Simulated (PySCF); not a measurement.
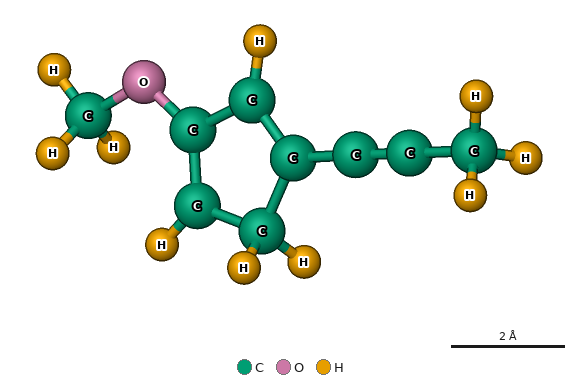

C9H10O, before the relaxation. Style: ball-and-stick. Shown from a free direction.

The start comes from GFN2-xTB.

These are results of PBE0-D3(BJ)/def2-SVP geometry optimisation, gas phase in PySCF, not measurements.

```xyz
20

C     4.6193    0.3982    0.1396
C     3.1837    0.2643    0.0498
C     1.9853    0.1591   -0.0165
C     0.5953    0.0225   -0.1169
C    -0.3496    0.5253    0.7064
C    -1.6548    0.1341    0.2181
O    -2.7668    0.5268    0.8882
C    -3.9916    0.1004    0.3467
C    -1.5214   -0.6074   -0.8999
C    -0.0697   -0.7498   -1.2218
H     4.9054    0.6983    1.1477
H     5.1001   -0.5512   -0.0978
H     4.9682    1.1542   -0.5647
H    -0.1978    1.1217    1.5862
H    -4.7690    0.4959    0.9980
H    -4.1303    0.4874   -0.6684
H    -4.0529   -0.9929    0.3226
H    -2.2914   -1.0492   -1.5032
H     0.2530   -1.7936   -1.2251
H     0.1797   -0.3334   -2.2005
```

### What does the optimiser find from here?

Over 4 geometry steps the energy falls by 1.57 kcal/mol. The largest force component goes from 0.92 to 0.023 eV/Å. The largest moves after the best rigid fit, 0.054 Å, are those of H11 and H13. By element the largest moves are H 0.054 Å, C 0.031 Å, O 0.013 Å. Some distances before and after: C6–O7 1.356 → 1.339 Å, C5–H14 1.074 → 1.089 Å, C3–C4 1.400 → 1.415 Å, C10–H19 1.093 → 1.105 Å. The run took of the order of 2.2 core-minutes on a shared host.

Final geometry:

```xyz
20

C     4.6464    0.4003    0.1372
C     3.2029    0.2683    0.0526
C     1.9917    0.1662   -0.0087
C     0.5879    0.0240   -0.1130
C    -0.3661    0.5268    0.7144
C    -1.6762    0.1281    0.2177
O    -2.7721    0.5161    0.8822
C    -3.9986    0.1022    0.3471
C    -1.5476   -0.6184   -0.9113
C    -0.0913   -0.7476   -1.2166
H     4.9587    0.7039    1.1486
H     5.1492   -0.5513   -0.0978
H     5.0212    1.1581   -0.5698
H    -0.2063    1.1310    1.6068
H    -4.7876    0.4997    0.9977
H    -4.1404    0.4908   -0.6771
H    -4.0714   -0.9995    0.3169
H    -2.3412   -1.0595   -1.5109
H     0.2551   -1.7970   -1.2242
H     0.1804   -0.3312   -2.2035
```

After the run, drawn alike:

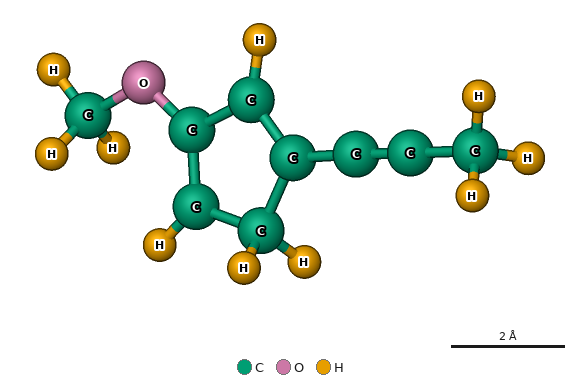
